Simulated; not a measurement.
# Y/BeSe/Pb: conductance for both polarities

Aim: does the conductance of Y/BeSe/Pb change when the barrier's polarity is reversed? The lower electrode is Y hcp(0001), the upper one Pb fcc(111); the barrier is BeSe zinc blende(111) (whole bilayers). In the first transport cell, after relaxation, the nearest pair of electrode and barrier is Y–Se at 3.14 Å, at a slant, at the lower face and Pb–Be at 3.15 Å, at a slant, too long for a bond, at the upper one. A gap without bonds adds to the barrier. All share a net of side 3.663 Å, which strains the lower electrode by +0.1 %, the upper one by +3.0 % and the barrier by +0.0 %, against typed lattice constants near PBE's. The first steps treat the bulk electrodes alone.

Method: PBE DFT, plane waves, PAW files, in the first sound run; inputs show where later runs differ.

### Step 1. Starting point

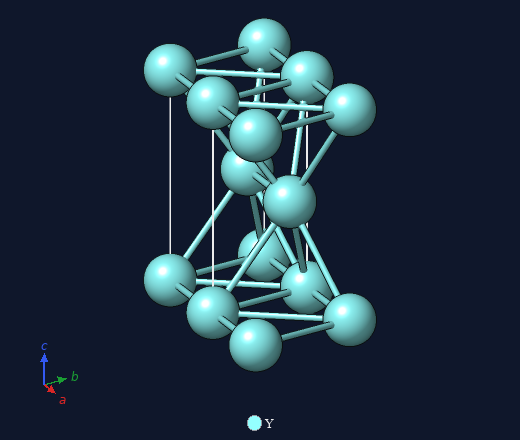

The starting structure, seen from a free direction (yttrium light teal). 2×1×1 cells are drawn. Some periodic images of atoms are drawn too.

As a file:

```cif
data_structure
_symmetry_space_group_name_H-M 'P 1'
_symmetry_Int_Tables_number 1
_cell_length_a 3.6630
_cell_length_b 3.6630
_cell_length_c 5.6667
_cell_angle_alpha 90.000
_cell_angle_beta 90.000
_cell_angle_gamma 120.000
_cell_volume 65.85
loop_
_atom_site_label
_atom_site_type_symbol
_atom_site_fract_x
_atom_site_fract_y
_atom_site_fract_z
_atom_site_occupancy
Y1 Y 0.00000 0.00000 0.00000 1
Y2 Y 0.33333 0.66667 0.50000 1
```

### Step 2. The strained electrode, 2 atoms, electrode Y hcp(0001)

The electrode is held to the junction's net and relaxed along the normal; its spacing is used for the ideal lead layers.

Input file input.yaml:

```yaml
crystal:
  lattice:
    - [3.663, 0.0, 0.0]
    - [-1.8315, 3.1722510541, 0.0]
    - [0.0, 0.0, 5.6667467213]
  atoms:
    - { symbol: "Y", position: [0.0, 0.0, 0.0] }
    - { symbol: "Y", position: [0.3333333333, 0.6666666667, 0.5] }
kpoints:
  mp_grid: { grid: [12, 12, 6] }
scf:
  occupations: { method: fermi_dirac, width: 0.1 }
  max_iter: 150
hamiltonian:
  xc: pbe
relax:
  f_tol: 0.01
  max_steps: 40
  cell: { fix: [a, b, angles] }
```

Run with:

```sh
dft run input.yaml --threads 4 --pin off --max-ram 12288MiB --backend cpu --events-out ev --progress --plain --runs-dir out
```

Numbers of over 12 decimals in the logs are rounded to 6 here.

Output:

```text
Engine: dft, aarch64-unknown-linux-gnu
Pseudopotentials: kind: paw
Pseudopotential: Y, paw, valence charge 11, recommended cutoff 420 eV (normal), Y.paw
Functional definition: PBE
  parameter kappa = 0.804
  parameter beta = 0.066725
  exchange = pbe_x(kappa = kappa, mu = beta*pi^2/3)
  correlation = pbe_c(beta = beta)
Crystal: 2 atoms, lattice volume = 65.847 Å³
Basis set: ecut = 420 eV, 1267 PW (Γ), exchange–correlation on 50×50×80 points (8 copies of the dense FFT grid, shifted against one another)
Bands: 15, of which v1, the nominal top of the filled ones, is band 11 counted from 1 (10 counted from 0)
Symmetry: 24 space group operations
Space group: P63/mmc (ITA 194), of the structure as read, at distance tolerance 4.0e-5 Å
k-points: 76 of 864
Non-local potential: Y, projectors of the file, l = 0: 3, l = 1: 2, l = 2: 2, l = 3: 1
PAW form: soft (Blöchl's): semilocal exchange-correlation on the pseudo side does not see the compensation charge
PAW one-centre angular grid: Y, 590 points (default); XC on 64 Gauss nodes
Initial density: superposition of atomic densities (neutral atoms: chi_scale 0, normalization atom), corrected by the library's trained network
Initial wavefunctions: pseudopotential atomic-orbital guess
Functional: x = pbe(κ = 0.804, μ = 0.219515), c = pbe(β = 0.066725)
SCF iter   1: F=—  HF=-7697.398706 eV  |F-HF|=—  |Δ(HF+E_count)|=         —  Δρ=1.60e-3  dr2=1.34e-3  ethr=1.77e-3  ⟨swp⟩=4.4  Hψ=5005  notcnv=0
preconditioner: auto → Kerker (q_TF=auto, 2.273 Å⁻¹)  [metal: Δε(μ)=0.020 eV  Ē_g=2.539 eV  σ=0.100 eV  W_gap=0.05  n_scr=22 (ndim 8)  ℏωp=11.2 eV  f_vac=0.000  D(μ)=3.69/eV (n_scr^D=34)]
SCF iter   2: F=—  HF=-7697.399100 eV  |F-HF|=—  |Δ(HF+E_count)|=   3.94e-4  Δρ=1.04e-3  dr2=5.52e-4  ethr=6.10e-6  ⟨swp⟩=2.2  Hψ=2551  notcnv=0
SCF iter   3: F=—  HF=-7697.399460 eV  |F-HF|=—  |Δ(HF+E_count)|=   3.61e-4  Δρ=2.38e-4  dr2=4.99e-5  ethr=2.51e-6  ⟨swp⟩=2.3  Hψ=1501  notcnv=0
SCF iter   4: F=—  HF=-7697.399444 eV  |F-HF|=—  |Δ(HF+E_count)|=   1.63e-5  Δρ=1.38e-4  dr2=8.57e-6  ethr=2.27e-7  ⟨swp⟩=2.6  Hψ=1770  notcnv=0
iter 5 did not close the SCF: its close was put off for the readings that it lacked (scf_convergence_deferred on its scf_iter line)
SCF iter   5: F=-7697.399444 eV  HF=-7697.399444 eV  |F-HF|=3.33e-8  |Δ(HF+E_count)|=   3.10e-8  Δρ=1.13e-5  dr2=4.06e-8  ethr=3.90e-8  ⟨swp⟩=2.0  Hψ=1844  notcnv=0
SCF iter   6: F=-7697.399444 eV  HF=-7697.399444 eV  |F-HF|=3.91e-9  |Δ(HF+E_count)|=   3.90e-8  Δρ=3.57e-6  dr2=6.40e-9  ethr=1.85e-10  ⟨swp⟩=1.8  Hψ=3869  notcnv=0
SCF 1 converged in 6 iterations: F = -7697.399444 eV  dr2 = 6.40e-9
  greatest PAW one-centre occupation: 0.994 electrons in one spin orbital (limit 2), on the Y atom at site 1 (counted from 0), in its partial waves of l = 0
relax step   1: F+E_penalty+E_count = -7697.39944419 eV  Δ(F+E_penalty+E_count) = +0.000e0 eV  max|allowed force component| = 6.939e-18 eV/Å  Δτ_max = 0.0000 Å  P = +0.017 GPa  Ω = 65.847 Å³  fix = [a, b, alpha, beta, gamma]  reactions: a -0.151, b -0.151 GPa  (6 SCF iters, dr2 threshold 1.00e-7 eV, accepted)
Crystal: 2 atoms, lattice volume = 66.098 Å³
Initial density: handed on by an earlier stage of this run
Initial wavefunctions: those handed on with the density
iter 1 solved again at ethr=1.05e-7 eV; its pass at ethr=3.10e-3 eV (dr2=2.31e-5 eV) is discarded
SCF iter   1: F=—  HF=-7697.399758 eV  |F-HF|=—  |Δ(HF+E_count)|=         —  Δρ=1.11e-4  dr2=4.64e-6  ethr=1.05e-7  ⟨swp⟩=3.4  Hψ=8116  notcnv=0
preconditioner: auto → Kerker (q_TF=auto, 2.271 Å⁻¹)  [metal: Δε(μ)=0.016 eV  Ē_g=2.530 eV  σ=0.100 eV  W_gap=0.04  n_scr=22 (ndim 8)  ℏωp=11.2 eV  f_vac=0.000  D(μ)=3.73/eV (n_scr^D=34)]
SCF iter   2: F=—  HF=-7697.399754 eV  |F-HF|=—  |Δ(HF+E_count)|=   3.17e-6  Δρ=6.63e-5  dr2=1.70e-6  ethr=2.11e-8  ⟨swp⟩=1.1  Hψ=1196  notcnv=0
SCF iter   3: F=-7697.399755 eV  HF=-7697.399755 eV  |F-HF|=5.57e-9  |Δ(HF+E_count)|=   4.94e-7  Δρ=5.63e-6  dr2=1.71e-8  ethr=9.09e-10  ⟨swp⟩=2.6  Hψ=4350  notcnv=0
SCF 2 converged in 3 iterations: F = -7697.399755 eV  dr2 = 1.71e-8
relax step   2: F+E_penalty+E_count = -7697.39975500 eV  Δ(F+E_penalty+E_count) = -3.108e-4 eV  max|allowed force component| = 3.007e-17 eV/Å  Δτ_max = 0.0000 Å  P = -0.136 GPa  Ω = 66.098 Å³  energy of the carried Pulay correction = -5.882e-6 eV  fix = [a, b, alpha, beta, gamma]  reactions: a -0.230, b -0.230 GPa  (3 SCF iters, dr2 threshold 2.00e-7 eV, accepted)
Crystal: 2 atoms, lattice volume = 66.144 Å³
iter 1 solved again at ethr=3.48e-9 eV; its pass at ethr=3.10e-3 eV (dr2=7.65e-7 eV) is discarded
SCF iter   1: F=—  HF=-7697.399765 eV  |F-HF|=—  |Δ(HF+E_count)|=         —  Δρ=2.23e-5  dr2=2.22e-7  ethr=3.48e-9  ⟨swp⟩=3.4  Hψ=8139  notcnv=0
preconditioner: auto → Kerker (q_TF=auto, 2.271 Å⁻¹)  [metal: Δε(μ)=0.014 eV  Ē_g=2.529 eV  σ=0.100 eV  W_gap=0.04  n_scr=22 (ndim 8)  ℏωp=11.2 eV  f_vac=0.000  D(μ)=3.73/eV (n_scr^D=34)]
SCF iter   2: F=—  HF=-7697.399762 eV  |F-HF|=—  |Δ(HF+E_count)|=   3.83e-6  Δρ=1.39e-5  dr2=8.91e-8  ethr=1.01e-9  ⟨swp⟩=1.0  Hψ=1143  notcnv=0
SCF iter   3: F=-7697.399762 eV  HF=-7697.399762 eV  |F-HF|=8.55e-11  |Δ(HF+E_count)|=   3.17e-8  Δρ=1.03e-6  dr2=6.15e-10  ethr=3.29e-11  ⟨swp⟩=2.9  Hψ=4478  notcnv=0
SCF 3 converged in 3 iterations: F = -7697.399762 eV  dr2 = 6.15e-10
relax step   3: F+E_penalty+E_count = -7697.39976166 eV  Δ(F+E_penalty+E_count) = -6.659e-6 eV  max|allowed force component| = 6.939e-18 eV/Å  Δτ_max = 0.0000 Å  P = -0.163 GPa  Ω = 66.144 Å³  energy of the carried Pulay correction = -6.942e-6 eV  fix = [a, b, alpha, beta, gamma]  reactions: a -0.244, b -0.244 GPa  (3 SCF iters, dr2 threshold 7.23e-9 eV, accepted)
Initial wavefunctions: pseudopotential atomic-orbital guess (no wavefunctions were taken with the density)
iter 1 solved again at ethr=1.61e-7 eV; its pass at ethr=3.10e-3 eV (dr2=3.55e-5 eV) is discarded
SCF iter   1: F=—  HF=-7697.399773 eV  |F-HF|=—  |Δ(HF+E_count)|=         —  Δρ=2.18e-6  dr2=9.17e-10  ethr=1.61e-7  ⟨swp⟩=3.0  Hψ=8561  notcnv=0
eigensolver tolerance schedule: the retry pair's looser diagonalisation over-reported the residual by 38673.13 of it (diagonalisation noise at an unbounded share of the residual, at the tolerance the schedule requests for it); recorded, not acted on — ethr = c·dr2/N_el stays at c = 1.0e-1
SCF iter   2: F=—  HF=-7697.399769 eV  |F-HF|=—  |Δ(HF+E_count)|=   4.06e-6  Δρ=1.17e-6  dr2=3.45e-10  ethr=4.17e-12  ⟨swp⟩=3.0  Hψ=2409  notcnv=0
SCF iter   3: F=—  HF=-7697.399769 eV  |F-HF|=—  |Δ(HF+E_count)|=  2.71e-10  Δρ=2.37e-7  dr2=3.47e-11  ethr=1.57e-12  ⟨swp⟩=2.1  Hψ=1406  notcnv=0
SCF iter   4: F=-7697.399769 eV  HF=-7697.399769 eV  |F-HF|=1.82e-12  |Δ(HF+E_count)|=  1.82e-12  Δρ=1.13e-7  dr2=2.86e-12  ethr=1.00e-12  ⟨swp⟩=5.0  Hψ=4329  notcnv=0
SCF 4 converged in 4 iterations: F = -7697.399769 eV  dr2 = 2.86e-12
relax step   4: F+E_penalty+E_count = -7697.39976867 eV  Δ(F+E_penalty+E_count) = -7.012e-6 eV  max|allowed force component| = 0.000e0 eV/Å  Δτ_max = 0.0000 Å  P = -0.163 GPa  Ω = 66.144 Å³  fix = [a, b, alpha, beta, gamma]  reactions: a -0.244, b -0.244 GPa  stress off target by 5.48e-4 GPa on what of the cell is left free  SCF on the basis re-selected at this cell (its energy is not comparable with the rows above)  (4 SCF iters)
basis re-selected at this cell: Δ(F+E_penalty+E_count) = -7.012e-6 eV, ΔP = -0.000 GPa vs the last step (what re-selecting the basis moved, of the pressure what is left beyond the Pulay correction that the steps carried, after the strain that the cell walked since its last selection, with what the two solves' SCF thresholds leave and, on support functions, any second-order correction that the steps lacked; it is no measure of the basis error at this ecutwfc). This SCF's stress stands 5.48e-4 GPa from its target on what of the cell is left free (relax.cell.stress_tol is 5.00e-2 GPa) and its largest allowed force component is 0.00e0 eV/Å (relax.f_tol is 1.00e-2 eV/Å): [rest of the remark cut]
SCF converged after 4 iterations
Free energy (F): -7697.399769 eV
Harris-Foulkes:  -7697.399769 eV  (|F-HF|=1.82e-12)
Internal energy: -7697.279212 eV  (E = F + TS)
E sigma→0 (E₀):  -7697.339490 eV
Entropy (-TS):   -0.120557 eV (-60.278 meV/atom)
Fermi energy:    9.252577 eV
--- Per-component energies (eV) ---
  E_band       = -245.632441
  E_kinetic    = 608.652692
  E_local      = -1234.010759  (includes V_loc(G=0)·N_el)
  E_nonlocal   = 100.211030
  E_hartree    = 391.406073
  E_xc         = -345.640051
  E_vxc        = -396.756808  (∫ρ·V_xc dr)
  E_paw        = -5650.706692  (= ΣΔE_a)
  E_vpaw       = -106.540781  (= ΣTr[D̂ρ^β])
  E_aug_tail   = 0.000006  (compensation charges beyond the density's cutoff)
  E_ewald      = -1567.191512
  E_smearing   = -0.120557  (= −TS)
  E_closure    = 0.000000  (closes the sum)
  Σ components = -7697.399769   (vs F -7697.399769, Δ=0.00e0)
--- Forces (eV/Å), atoms counted from 1 ---
  atom   1  Y     -0.00000000     0.00000000     0.00000000
  atom   2  Y     -0.00000000     0.00000000     0.00000000
  max |Σ_I F_I| component: 1.85e-17 eV/Å
--- Stress (GPa, compression-positive) ---
       -0.244498       0.000000       0.000000
        0.000000      -0.244498       0.000000
        0.000000       0.000000       0.000548
  P = ⅓ Tr σ = -0.1628 GPa (-1.628 kbar)
--- Relaxed structure (3 steps of the walk, 3 accepted, 1 SCFs on fresh bases) ---
  F+E_penalty+E_count = -7697.39976867 eV   max|allowed force component| = 0.000e0 eV/Å   (the final SCF, on the basis selected at the relaxed cell)
  cell:  # Å, volume = 66.1439 Å³
    - [3.663000, 0, 0.0]
    - [-1.831500, 3.172251, 0.0]
    - [0.0, 0.0, 5.692268]
  atoms:
    - { symbol: Y, position: [9.251858539620032e-18, -5.0885221963063393e-17, 0.0] }
    - { symbol: Y, position: [0.333333, 0.666667, 0.500000] }
```

The job ended after 3.4 s (4 threads of Arm Neoverse V1, shared host; peak memory 0.39 GiB; 12 s of CPU time).

Relaxation path:

```csv
step,energy less that of the first step (eV),largest force component (eV/Å),pressure (GPa),volume (Å³)
1,0.0000,0.0000,0.02,65.85
2,-0.0003,0.0000,-0.14,66.10
3,-0.0003,0.0000,-0.16,66.14
4*,-0.0003,0.0000,-0.16,66.14
```

Relaxation steps marked * repeat the geometry before them on a plane-wave basis chosen anew for their cell, so energy and pressure can jump there.

Forces are held to the 24 operations that the run works with; a distortion that breaks them can't arise in this run.

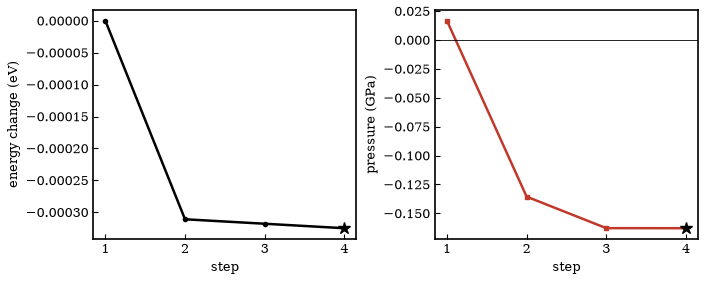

Energy and pressure along the relaxation. Stars mark steps on a basis chosen anew.

```csv
"conventional cell, symmetrised",before,after,change
a (Å),3.663,3.663,+0.0 %
b (Å),3.663,3.663,+0.0 %
c (Å),5.667,5.692,+0.5 %
volume (Å³/atom),32.92,33.07,+0.5 %
```

Final coordinates:

```xyz
2
Lattice="3.6630 0.0000 0.0000 -1.8315 3.1723 0.0000 0.0000 0.0000 5.6923" Properties=species:S:1:pos:R:3 pbc="T T T"
Y     0.0000    0.0000    0.0000
Y     0.0000    2.1148    2.8461
```

Numbers from this step:

```
free energy  : -7697.3998 eV
Fermi energy : 9.253 eV
pressure     : -0.1628 GPa
```

### Step 3. The strained electrode, 3 atoms, electrode Pb fcc(111)

System of this step: Pb. Symmetry: R-3m, No. 166, trigonal system. Conventional cell: a = 3.663 Å, b = 3.663 Å, c = 8.530 Å, α = 90.00°, β = 90.00°, γ = 120.00°. Pb has 12 Pb at 3.54 to 3.66 Å nearest.

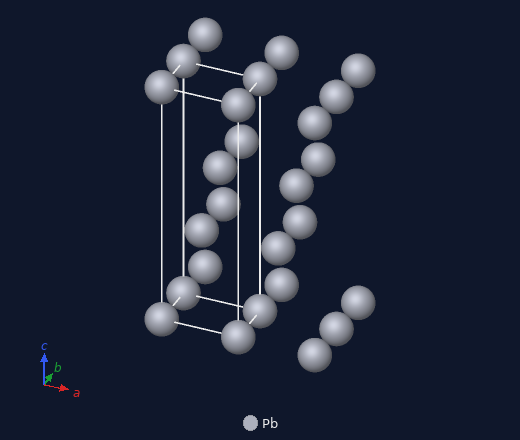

The cell of this step (lead light grey). 2×2×1 cells are drawn. Some periodic images of atoms are drawn too.

The electrode is held to the junction's net and relaxed along the normal; its spacing is used for the ideal lead layers.

input.yaml, the sections that differ from step 2:

```yaml
crystal:
  lattice:
    - [3.663, 0.0, 0.0]
    - [-1.8315, 3.1722510541, 0.0]
    - [0.0, 0.0, 8.5300298061]
  atoms:
    - { symbol: Pb, position: [0.0, 0.0, 0.0] }
    - { symbol: Pb, position: [0.3333333333, 0.6666666667, 0.3333333333] }
    - { symbol: Pb, position: [0.6666666667, 0.3333333333, 0.6666666667] }
kpoints:
  mp_grid: { grid: [12, 12, 4] }
# scf, hamiltonian, relax: as in step 2
```

Output:

```text
[...]
Crystal: 3 atoms, lattice volume = 99.119 Å³
Basis set: ecut = 420 eV, 1925 PW (Γ), exchange–correlation on 50×50×120 points (8 copies of the dense FFT grid, shifted against one another)
Bands: 26, of which v1, the nominal top of the filled ones, is band 21 counted from 1 (20 counted from 0)
Symmetry: 36 space group operations
[...]
k-points: 69 of 576
[...]
SCF iter   1: F=—  HF=-35719.265951 eV  |F-HF|=—  |Δ(HF+E_count)|=         —  Δρ=5.23e-4  dr2=2.23e-4  ethr=1.77e-3  ⟨swp⟩=6.2  Hψ=8263  notcnv=0
[...]
SCF iter   6: F=-35719.263784 eV  HF=-35719.263784 eV  |F-HF|=1.11e-8  |Δ(HF+E_count)|=   5.98e-8  Δρ=3.86e-6  dr2=1.42e-8  ethr=2.38e-10  ⟨swp⟩=4.0  Hψ=6310  notcnv=0
SCF 1 converged in 6 iterations: F = -35719.263784 eV  dr2 = 1.42e-8
[...]
relax step   1: F+E_penalty+E_count = -35719.26378404 eV  Δ(F+E_penalty+E_count) = +0.000e0 eV  max|allowed force component| = 8.822e-26 eV/Å  Δτ_max = 0.0000 Å  P = -1.085 GPa  Ω = 99.119 Å³  fix = [a, b, alpha, beta, gamma]  reactions: a -1.429, b -1.429 GPa  (6 SCF iters, dr2 threshold 1.00e-7 eV, accepted)
Crystal: 3 atoms, lattice volume = 98.668 Å³
[...]
SCF iter   3: F=-35719.264512 eV  HF=-35719.264512 eV  |F-HF|=1.34e-8  |Δ(HF+E_count)|=   7.72e-7  Δρ=1.06e-5  dr2=1.88e-7  ethr=7.14e-10  ⟨swp⟩=3.0  Hψ=7124  notcnv=0
SCF 2 converged in 3 iterations: F = -35719.264512 eV  dr2 = 1.88e-7
relax step   2: F+E_penalty+E_count = -35719.26451247 eV  Δ(F+E_penalty+E_count) = -7.284e-4 eV  max|allowed force component| = 1.196e-25 eV/Å  Δτ_max = 0.0000 Å  P = -0.907 GPa  Ω = 98.668 Å³  energy of the carried Pulay correction = +6.011e-5 eV  fix = [a, b, alpha, beta, gamma]  reactions: a -1.321, b -1.321 GPa  (3 SCF iters, dr2 threshold 3.00e-7 eV, accepted)
Crystal: 3 atoms, lattice volume = 98.557 Å³
[...]
SCF iter   3: F=-35719.264554 eV  HF=-35719.264554 eV  |F-HF|=1.60e-9  |Δ(HF+E_count)|=   9.45e-8  Δρ=3.10e-6  dr2=1.45e-8  ethr=3.65e-11  ⟨swp⟩=3.5  Hψ=7437  notcnv=0
SCF 3 converged in 3 iterations: F = -35719.264554 eV  dr2 = 1.45e-8
relax step   3: F+E_penalty+E_count = -35719.26455382 eV  Δ(F+E_penalty+E_count) = -4.135e-5 eV  max|allowed force component| = 1.549e-26 eV/Å  Δτ_max = 0.0000 Å  P = -0.862 GPa  Ω = 98.557 Å³  energy of the carried Pulay correction = +7.502e-5 eV  fix = [a, b, alpha, beta, gamma]  reactions: a -1.294, b -1.294 GPa  (3 SCF iters, dr2 threshold 1.53e-8 eV, accepted)
[...]
SCF iter   5: F=-35719.264481 eV  HF=-35719.264481 eV  |F-HF|=1.46e-11  |Δ(HF+E_count)|=  2.18e-11  Δρ=5.05e-8  dr2=2.65e-12  ethr=1.00e-12  ⟨swp⟩=6.0  Hψ=8200  notcnv=0
SCF 4 converged in 5 iterations: F = -35719.264481 eV  dr2 = 2.65e-12
relax step   4: F+E_penalty+E_count = -35719.26448128 eV  Δ(F+E_penalty+E_count) = +7.254e-5 eV  max|allowed force component| = 5.747e-29 eV/Å  Δτ_max = 0.0000 Å  P = -0.862 GPa  Ω = 98.557 Å³  fix = [a, b, alpha, beta, gamma]  reactions: a -1.294, b -1.294 GPa  stress off target by 1.58e-3 GPa on what of the cell is left free  SCF on the basis re-selected at this cell (its energy is not comparable with the rows above)  (5 SCF iters)
basis re-selected at this cell: Δ(F+E_penalty+E_count) = +7.254e-5 eV, ΔP = -0.000 GPa vs the last step (what re-selecting the basis moved, of the pressure what is left beyond the Pulay correction that the steps carried, after the strain that the cell walked since its last selection, with what the two solves' SCF thresholds leave and, on support functions, any second-order correction that the steps lacked; it is no m [...]
SCF converged after 5 iterations
Free energy (F): -35719.264481 eV
[...]
Internal energy: -35719.214998 eV  (E = F + TS)
E sigma→0 (E₀):  -35719.239740 eV
Entropy (-TS):   -0.049483 eV (-16.494 meV/atom)
Fermi energy:    9.809940 eV
[...]
--- Stress (GPa, compression-positive) ---
       -1.293842       0.000000      -0.000000
        0.000000      -1.293842       0.000000
       -0.000000       0.000000       0.001579
  P = ⅓ Tr σ = -0.8620 GPa (-8.620 kbar)
--- Relaxed structure (3 steps of the walk, 3 accepted, 1 SCFs on fresh bases) ---
[...]
cell:  # Å, volume = 98.5572 Å³
    - [3.663000, 0, 0]
    - [-1.831500, 3.172251, 0]
    - [0, 0, 8.481720]
  atoms:
    - { symbol: Pb, position: [0, 0, 0] }
    - { symbol: Pb, position: [0.333333, 0.666667, 0.333333] }
    - { symbol: Pb, position: [0.666667, 0.333333, 0.666667] }
```

Run time: 7.5 s. Hardware: 4 threads; peak memory 0.48 GiB.

Relaxation path:

```csv
step,energy less that of the first step (eV),largest force component (eV/Å),pressure (GPa),volume (Å³)
1,0.0000,0.0000,-1.08,99.12
2,-0.0007,0.0000,-0.91,98.67
3,-0.0008,0.0000,-0.86,98.56
4*,-0.0007,0.0000,-0.86,98.56
```

Relaxation steps marked * repeat the geometry before them on a plane-wave basis chosen anew for their cell, so energy and pressure can jump there.

Forces are held to the 36 operations that the run works with; a distortion that breaks them can't arise in this run.

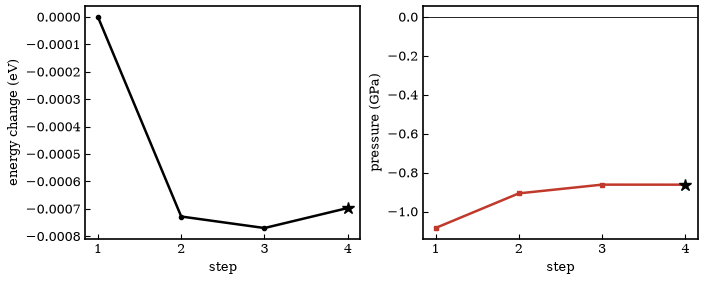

Energy and pressure along the relaxation. Stars mark steps on a basis chosen anew.

```csv
"conventional cell, symmetrised",before,after,change
a (Å),3.663,3.663,+0.0 %
b (Å),3.663,3.663,+0.0 %
c (Å),8.530,8.482,-0.6 %
volume (Å³/atom),33.04,32.85,-0.6 %
```

Final coordinates:

```
Pb
1.0
     3.66300    0.00000    0.00000
    -1.83150    3.17225    0.00000
     0.00000    0.00000    8.48172
Pb
3
Direct
  0.00000 0.00000 0.00000
  0.33333 0.66667 0.33333
  0.66667 0.33333 0.66667
```

Numbers from this step:

* free energy: -35719.2645 eV
* Fermi energy: 9.810 eV
* pressure: -0.8620 GPa

(Part 1 of 6 ends here.)

[Logs are printed without paths, hosts, clocks, repeated set-up lines and the standing remarks that a program may print on its own settings, such as how far it seeks lower states.]

[Hosts, paths, dates, database ids (printed as entryN), source tags and the programs' standing remarks are cut or masked in the printed files.]
